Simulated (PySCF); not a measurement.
# CSe (SMILES [C][Se]) at MP2/6-31G(d) (spherical functions)

Aim: the vertical singlet–triplet gap of CSe at MP2/6-31G* (spherical functions), from 2 runs. 

The calculation is run with PySCF 2.14.0.

**1. The molecule**

CSe has 2 atoms, charge 0, and is taken as a singlet. As SMILES, `[C][Se]`. The shape comes from GFN2-xTB, which is rough for such elements, and wasn't checked as a minimum.

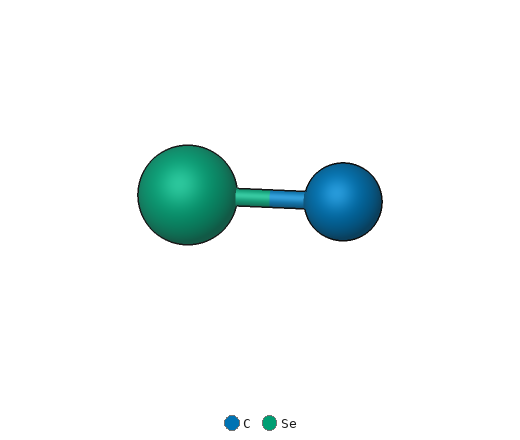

The structure, seen from a chosen angle (carbon blue, selenium teal).

**2. A single-point energy at MP2/6-31G(d) (spherical functions)**

Input file job.py:

```python
from pyscf import gto, scf, mp

mol = gto.Mole()
mol.atom = '''
C    0.000000   0.000000   0.000000
Se   0.000000   0.000000   1.654260
'''
mol.max_memory = 1860
mol.basis = '6-31g*'
mol.verbose = 3
mol.spin = 0
mol.build()

mf = scf.RHF(mol)
mf.conv_tol = 1e-10
mf.kernel()
if not mf.converged:
    mf = mf.newton().run(mf.mo_coeff, mf.mo_occ)

pt = mp.MP2(mf, frozen=10).run()
energy = pt.e_tot
print('E = %.10f Eh' % energy)
```

Started as:

```
$ OMP_NUM_THREADS=1 python job.py
```

Log:

```text
converged SCF energy = -2437.30730122313
E(RMP2) = -2437.68352230841  E_corr = -0.376221085279771
E(SCS-RMP2) = -2437.65972598672  E_corr = -0.35242476359235
E = -2437.6835223084 Eh
```

It took 1.1 s on 1 thread of Arm Neoverse V1, shared host; peak memory 0.12 GiB.

**3. The triplet**

Input file mol.xyz:

```xyz
2
CSe
C      0.000000     0.000000     0.000000
Se     0.000000     0.000000     1.654260
```

Input file input.py:

```python
from pyscf import gto, scf, mp

mol = gto.Mole()
mol.atom = 'mol.xyz'
mol.verbose = 3
mol.basis = '6-31g*'
mol.spin = 2
mol.max_memory = 1860
mol.charge = 0
mol.build()

hf = scf.UHF(mol)
hf.conv_tol = 1e-10
hf.kernel()
if not hf.converged:
    hf = hf.newton().run(hf.mo_coeff, hf.mo_occ)

pt = mp.MP2(hf, frozen=10).run()
etot = pt.e_tot
print('Final energy', etot)
```

Started as:

```
$ OMP_NUM_THREADS=1 python input.py
```

Log:

```text
WARN: HOMO -0.0190488543723693 >= LUMO -0.265242362972182

converged SCF energy = -2437.24471784233  <S^2> = 2.4734858  2S+1 = 3.3005974
E(UMP2) = -2437.55101617231  E_corr = -0.306298329977941
E(SCS-UMP2) = -2437.52382705685  E_corr = -0.279109214517248
Final energy -2437.5510161723087
```

Wall time 1.2 s (1 thread of Arm Neoverse V1, shared host); peak memory 0.12 GiB.

**4. Outcome**

At MP2/6-31G* (spherical functions), 10 core orbitals frozen:

| quantity | value |
| --- | --- |
| singlet: total energy | -2437.68352 Eh |
| singlet: dipole moment (Hartree–Fock density) | 1.53 D |
| singlet: HOMO energy (Hartree–Fock orbitals) | -11.55 eV |
| singlet: LUMO energy (Hartree–Fock orbitals) | 1.63 eV |
| singlet: HOMO–LUMO gap (Hartree–Fock orbitals) | 13.19 eV |
| singlet: correlation energy (10 core orbitals frozen) | -376.2 mEh |
| triplet: total energy | -2437.55102 Eh |
| triplet: dipole moment (Hartree–Fock density) | 0.37 D |
| triplet: HOMO energy (Hartree–Fock orbitals) (highest over α and β) | -8.14 eV |
| triplet: LUMO energy (Hartree–Fock orbitals) (lowest over α and β) | 0.69 eV |
| triplet: correlation energy (10 core orbitals frozen) | -306.3 mEh |
| triplet: ⟨S²⟩ of the reference determinant | 2.473 |
| vertical energy of the triplet above the singlet | 3.606 eV |

In words: At this shape the triplet lies 3.61 eV (348 kJ/mol) above the singlet. ⟨S²⟩ (triplet) is 2.47 where a pure triplet has 2.00: the reference is spin-contaminated.
